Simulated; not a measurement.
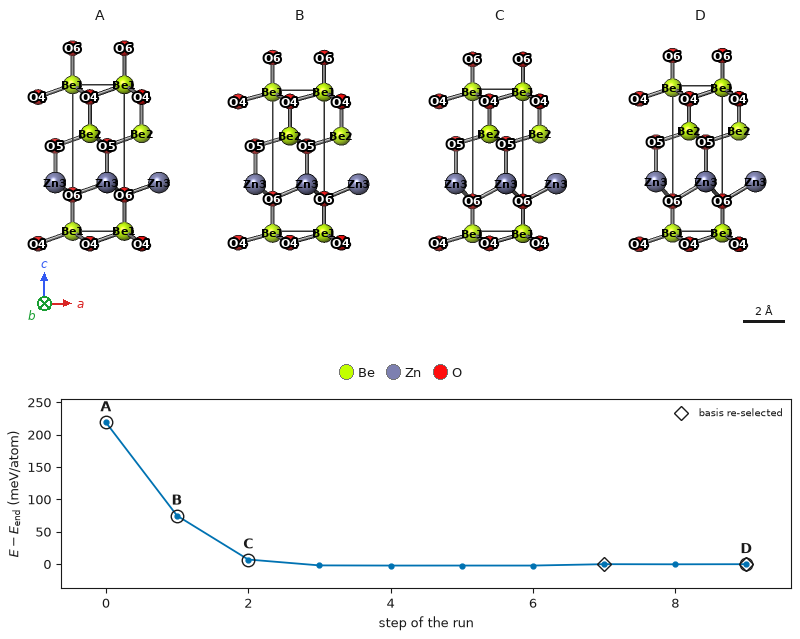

Frames of a relaxation of a crystal of Be₂ZnO₃ (a generated structure, set up in P3m1) (coarse preliminary run), marked on the history of the run. A ball-and-stick model of the cell of the calculation, seen along the b axis.

These are results of DFT PBE, scalar-relativistic, plane waves, PAW, not measurements.

Input
```yaml
crystal:
  lattice:
    - [2.98351505, 0.0, 0.0]
    - [-1.49175753, 2.58379983, 0.0]
    - [0.0, 0.0, 7.30808952]
  atoms:
    - { symbol: Be, position: [0.0, 0.0, 0.0] }
    - { symbol: Be, position: [0.33333333, 0.66666667, 0.66666667] }
    - { symbol: Zn, position: [0.66666667, 0.33333333, 0.33333333] }
    - { symbol: O, position: [0.33333333, 0.66666667, 0.91666667] }
    - { symbol: O, position: [0.66666667, 0.33333333, 0.58333333] }
    - { symbol: O, position: [0.0, 0.0, 0.25] }
basis:
  ecutwfc: 420
kpoints:
  mp_grid: { grid: [6, 6, 4] }
hamiltonian:
  xc: pbe
scf:
  occupations: { method: gaussian, width: 0.1 }
  lower_state_search: "off"
output:
  forces: true
  stress: true
  eigenvalues: true
relax:
  adjacent_minimum: "off"
  f_tol: 0.04
  max_steps: 70
  cell: { stress_tol: 0.4 }
```

Launched with:
```bash
dft run input.yaml --threads 1 --pin off --max-ram 2560MiB --backend cpu --events-out ev --progress --plain --runs-dir out
```

Question: What happens along the run?

Answer: After 7 accepted moves (9 points after the start) the energy has fallen by 219 meV per atom. The largest force component goes from 4.3 to 0.012 eV/Å. The pressure goes from −2.95 to 0.17 GPa. At 2 points the geometry stayed and the basis and grid were re-selected for the new cell (energy shift of 2.1 meV per atom at most each time). The atom that moves furthest relative to the cell is O6 (0.31 Å along −c). By element the largest moves are O 0.31 Å, Be 0.15 Å, Zn 0.07 Å. Cell: a = b 2.984 → 2.868 Å (−3.9 %), c 7.308 → 7.256 Å (−0.7 %). Volume −8.3 %. Near-neighbour distances that change, for instance: Be1–O6 1.827 → 1.599 Å, Be2–O4 1.827 → 1.618 Å, Zn3–O5 1.827 → 1.967 Å, Zn3–O6 1.827 → 1.922 Å. Among the angles between lasting bonds that change: Zn3–O6–Zn3 109.5° → 96.5°, O6–Zn3–O6 109.5° → 96.5°, O5–Zn3–O6 109.5° → 120.5°. The space group stays P3m1 (No. 156). From step 0 to 1: O5 moves most (0.14 Å), volume −4.6 %, energy −144 meV per atom. From step 1 to 2: O6 moves most (0.15 Å), volume −4.4 %, energy −67.8 meV per atom. From step 2 to 9: Zn3 moves most (0.04 Å), volume +0.5 %, energy −7.2 meV per atom.

Time and hardware: the PBE cell relaxation behind this (6 atoms in its input) took 77 s of wall time on one thread of Intel Xeon at 2.5 GHz (Skylake/Cascade Lake), with a peak memory of 0.38 GiB. The host was shared with other jobs. The program was a development build.
